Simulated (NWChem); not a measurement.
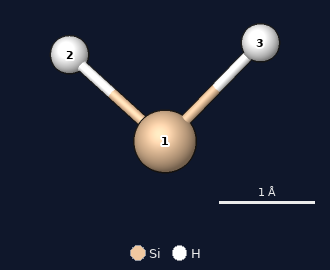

*The input geometry (ball-and-stick view, seen at a tilt; atoms are numbered from 1 in the order of the input).*

Bond lengths as drawn: H–Si 1.49 Å.

## SiH$_{2}$: excited-state calculation (part 1 of 3)

- system: SiH$_{2}$, SMILES [H][Si][H]
- method: TDA (PBE)/aug-pcseg-1, RKS (NWChem 7.3.0)

The geometry comes from this level: GFN2-xTB.

## Output
```
Northwest Computational Chemistry Package (NWChem) 7.3.0
             --------------------------------------------------------

           Job information
           ---------------

    nwchem branch   = 7.3.0
    use scalapack   = T
    input           = h2si.nw
    prefix          = h2si.
    data base       = ./h2si.db
    status          = startup
    nproc           =        1

           Memory information
           ------------------

    heap     =     72089600 doubles =      550.0 Mbytes
    stack    =     72089597 doubles =      550.0 Mbytes
    global   =    144179200 doubles =     1100.0 Mbytes (distinct from heap & stack)
    total    =    288358397 doubles =     2200.0 Mbytes
    verify   = yes
    hardfail = no

           Directory information
           ---------------------

  0 permanent = .
  0 scratch   = .

                                NWChem Input Module
                                -------------------

 Scaling coordinates for geometry "geometry" by  1.889725989
 (inverse scale =  0.529177249)

                             Geometry "geometry" -> ""
                             -------------------------

 Output coordinates in angstroms (scale by  1.889725989 to convert to a.u.)

  No.       Tag          Charge          X              Y              Z
 ---- ---------------- ---------- -------------- -------------- --------------
    1 Si                  14.0000     0.00522000    -0.00816000    -0.65570000
    2 H                    1.0000     1.11023000    -0.02001000     0.33741000
    3 H                    1.0000    -1.11545000     0.02817000     0.31829000

      Atomic Mass
      -----------

      Si                27.976930
      H                  1.007825

 Effective nuclear repulsion energy (a.u.)      10.2121895841

            Nuclear Dipole moment (a.u.)
            ----------------------------
        X                 Y               Z
 ---------------- ---------------- ----------------
     0.1282368056    -0.2004621329   -16.1082132993

            XYZ format geometry
            -------------------
     3
 geometry
 Si                    0.00522000    -0.00816000    -0.65570000
 H                     1.11023000    -0.02001000     0.33741000
 H                    -1.11545000     0.02817000     0.31829000

 ==============================================================================
                                internuclear distances
 ------------------------------------------------------------------------------
       center one      |      center two      | atomic units |  angstroms
 ------------------------------------------------------------------------------
    2 H                |   1 Si               |     2.80766  |     1.48575
    3 H                |   1 Si               |     2.80666  |     1.48522
 ------------------------------------------------------------------------------
                         number of included internuclear distances:          2
 ==============================================================================

 ==============================================================================
                                 internuclear angles
 ------------------------------------------------------------------------------
        center 1       |       center 2       |       center 3       |  degrees
 ------------------------------------------------------------------------------
    2 H                |   1 Si               |   3 H                |    97.07
 ------------------------------------------------------------------------------
                            number of included internuclear angles:          1
 ==============================================================================

 Summary of "ao basis" -> "" (spherical)
 ------------------------------------------------------------------------------
       Tag                 Description            Shells   Functions and Types
 ---------------- ------------------------------  ------  ---------------------
 *                        aug-pcseg-1                 on all atoms

  pbe96 is a nonlocal functional; adding pw91lda local functional.

                                 NWChem DFT Module
                                 -----------------

                      Basis "ao basis" -> "ao basis" (spherical)
                      -----
  [basis functions not shown]

 Summary of "ao basis" -> "ao basis" (spherical)
 ------------------------------------------------------------------------------
       Tag                 Description            Shells   Functions and Types
 ---------------- ------------------------------  ------  ---------------------
 Si                       aug-pcseg-1               11       27   5s4p2d
 H                        aug-pcseg-1                5        9   3s2p

 Summary of "ao basis" -> "ao basis" (spherical)
 ------------------------------------------------------------------------------
       Tag                 Description            Shells   Functions and Types
 ---------------- ------------------------------  ------  ---------------------
 Si                       aug-pcseg-1               11       27   5s4p2d
 H                        aug-pcseg-1                5        9   3s2p

  Caching 1-el integrals

            General Information
            -------------------
          SCF calculation type: DFT
          Wavefunction type:  closed shell.
          No. of atoms     :     3
          No. of electrons :    16
           Alpha electrons :     8
            Beta electrons :     8
          Charge           :     0
          Spin multiplicity:     1
          Use of symmetry is: off; symmetry adaption is: off
          Maximum number of iterations:  50
          This is a Direct SCF calculation.
          AO basis - number of functions:    45
                     number of shells:    21
          Convergence on energy requested:  1.00D-06
          Convergence on density requested:  1.00D-05
          Convergence on gradient requested:  5.00D-04

              XC Information
              --------------
          PerdewBurkeErnzerhof Exchange Functional  1.000
            Perdew 1991 LDA Correlation Functional  1.000 local
           PerdewBurkeErnz. Correlation Functional  1.000 non-local

             Grid Information
             ----------------
          Grid used for XC integration:  fine
          Radial quadrature: Mura-Knowles
          Angular quadrature: Lebedev.
          Tag              B.-S. Rad. Rad. Pts. Rad. Cut. Ang. Pts.
          ---              ---------- --------- --------- ---------
          Si                  1.10      123          14.0       770
          H                   0.35       60          14.0       590
          Grid pruning is: on
          Number of quadrature shells:   243
          Spatial weights used:  Erf1

          Convergence Information
          -----------------------
          Convergence aids based upon iterative change in
          total energy or number of iterations.
          Levelshifting, if invoked, occurs when the
          HOMO/LUMO gap drops below (HL_TOL):  1.00D-02
          DIIS, if invoked, will attempt to extrapolate
          using up to (NFOCK): 10 stored Fock matrices.

                    Damping( 0%)  Levelshifting(0.5)       DIIS
                  --------------- ------------------- ---------------
          dE  on:    start            ASAP                start
          dE off:    2 iters         50 iters            50 iters

      Screening Tolerance Information
      -------------------------------
          Density screening/tol_rho:  1.00D-10
          AO Gaussian exp screening on grid/accAOfunc:  14
          CD Gaussian exp screening on grid/accCDfunc:  20
          XC Gaussian exp screening on grid/accXCfunc:  20
          Schwarz screening/accCoul:  1.00D-08

      Superposition of Atomic Density Guess
      -------------------------------------

 Sum of atomic energies:        -289.80517726

      Non-variational initial energy
      ------------------------------

 Total energy =    -289.795444
 1-e energy   =    -421.605905
 2-e energy   =     121.598271
 HOMO         =      -0.225515
 LUMO         =      -0.099696

   Time after variat. SCF:      0.2

     ---------------------------------------------
      Total Density - Mulliken Population Analysis
     ---------------------------------------------

    Atom       Charge   Shell Charges
 -----------   ------   -------------------------------------------------------
    1 Si  14    13.66   2.00  2.00  1.14  0.79  0.04  5.99  1.39  0.25  0.01  0.05  0.00
    2 H    1     1.17   0.76  0.40 -0.01  0.01  0.01
    3 H    1     1.17   0.76  0.40 -0.01  0.01  0.01
   Time prior to 1st pass:      0.2

 Grid_pts file          = ./h2si.gridpts.0
 Record size in doubles =  12289        No. of grid_pts per rec  =   3070
 Max. records in memory =     68        Max. recs in file   = *********

           Memory utilization after 1st SCF pass:
           Heap Space remaining (MW):       37.70            37696888
          Stack Space remaining (MW):       72.09            72089204

   convergence    iter        energy       DeltaE   RMS-Dens  Diis-err    time
 ---------------- ----- ----------------- --------- --------- ---------  ------
 d= 0,ls=0.0,diis     1   -290.4263193117 -3.01D+02  1.65D-02  7.24D-02     0.7
 d= 0,ls=0.0,diis     2   -290.4338214778 -7.50D-03  7.78D-03  1.35D-02     1.1
 d= 0,ls=0.0,diis     3   -290.4367577233 -2.94D-03  2.63D-03  2.39D-03     1.7
 d= 0,ls=0.0,diis     4   -290.4372673477 -5.10D-04  3.37D-04  3.56D-05     2.2
 d= 0,ls=0.0,diis     5   -290.4372765820 -9.23D-06  4.90D-05  1.07D-06     2.7
 d= 0,ls=0.0,diis     6   -290.4372768687 -2.87D-07  7.48D-07  2.91D-10     3.2

         Total DFT energy =     -290.437276868705
      One electron energy =     -422.261262083323
           Coulomb energy =      143.025584856836
    Exchange-Corr. energy =      -21.413789226341
 Nuclear repulsion energy =       10.212189584123

 Numeric. integr. density =       15.999999626099

     Total iterative time =      2.9s

                       DFT Final Molecular Orbital Analysis
                       ------------------------------------

 Vector    1  Occ=2.000000D+00  E=-6.541686D+01
              MO Center=  5.2D-03, -8.2D-03, -6.6D-01, r^2= 4.7D-03
   Bfn.  Coefficient  Atom+Function         Bfn.  Coefficient  Atom+Function
  ----- ------------  ---------------      ----- ------------  ---------------
     1      0.998051  1 Si s

 Vector    2  Occ=2.000000D+00  E=-5.072838D+00
              MO Center=  5.2D-03, -8.1D-03, -6.5D-01, r^2= 1.1D-01
   Bfn.  Coefficient  Atom+Function         Bfn.  Coefficient  Atom+Function
  ----- ------------  ---------------      ----- ------------  ---------------
     2      1.029346  1 Si s                  1     -0.295972  1 Si s
     3      0.031091  1 Si s

 Vector    3  Occ=2.000000D+00  E=-3.494667D+00
              MO Center=  5.2D-03, -8.2D-03, -6.6D-01, r^2= 1.0D-01
   Bfn.  Coefficient  Atom+Function         Bfn.  Coefficient  Atom+Function
  ----- ------------  ---------------      ----- ------------  ---------------
     7      0.994466  1 Si py

 Vector    4  Occ=2.000000D+00  E=-3.483491D+00
              MO Center=  5.2D-03, -8.2D-03, -6.6D-01, r^2= 1.0D-01
   Bfn.  Coefficient  Atom+Function         Bfn.  Coefficient  Atom+Function
  ----- ------------  ---------------      ----- ------------  ---------------
     6      0.994447  1 Si px

 Vector    5  Occ=2.000000D+00  E=-3.480213D+00
              MO Center=  5.2D-03, -8.2D-03, -6.6D-01, r^2= 1.0D-01
   Bfn.  Coefficient  Atom+Function         Bfn.  Coefficient  Atom+Function
  ----- ------------  ---------------      ----- ------------  ---------------
     8      0.994712  1 Si pz

 Vector    6  Occ=2.000000D+00  E=-4.667073D-01
              MO Center=  7.2D-04, -2.0D-03, -1.6D-01, r^2= 1.5D+00
   Bfn.  Coefficient  Atom+Function         Bfn.  Coefficient  Atom+Function
  ----- ------------  ---------------      ----- ------------  ---------------
     3      0.608056  1 Si s                  2     -0.401690  1 Si s
     4      0.306825  1 Si s                 28      0.222823  2 H  s
    37      0.223085  3 H  s                 11      0.150570  1 Si pz
     1      0.064746  1 Si s                  8     -0.063016  1 Si pz
    14      0.041371  1 Si pz                 5      0.033458  1 Si s

 Vector    7  Occ=2.000000D+00  E=-3.052256D-01
              MO Center=  5.0D-04, -3.3D-05, -1.8D-03, r^2= 2.0D+00
   Bfn.  Coefficient  Atom+Function         Bfn.  Coefficient  Atom+Function
  ----- ------------  ---------------      ----- ------------  ---------------
     9      0.454459  1 Si px                28      0.333873  2 H  s
    37     -0.333799  3 H  s                 29      0.180729  2 H  s
    38     -0.180577  3 H  s                  6     -0.178726  1 Si px
    21     -0.075600  1 Si d  1              12      0.042243  1 Si px
    30     -0.027017  2 H  s                 39      0.027151  3 H  s

 Vector    8  Occ=2.000000D+00  E=-2.065810D-01
              MO Center=  7.1D-03, -1.1D-02, -8.8D-01, r^2= 2.3D+00
   Bfn.  Coefficient  Atom+Function         Bfn.  Coefficient  Atom+Function
  ----- ------------  ---------------      ----- ------------  ---------------
    11     -0.519455  1 Si pz                 4      0.482279  1 Si s
     3      0.361630  1 Si s                  2     -0.231394  1 Si s
    29     -0.203144  2 H  s                 38     -0.203046  3 H  s
    28     -0.196032  2 H  s                 37     -0.195991  3 H  s
     8      0.192338  1 Si pz                14     -0.120879  1 Si pz
```

Timing: the NWChem run behind this (3 atoms in its input) needed 12 s of wall time on one thread of AMD EPYC 7R43 (Zen 3). Command: `nwchem h2si.nw > h2si.out`. The host was shared with other jobs, which can slow a run.
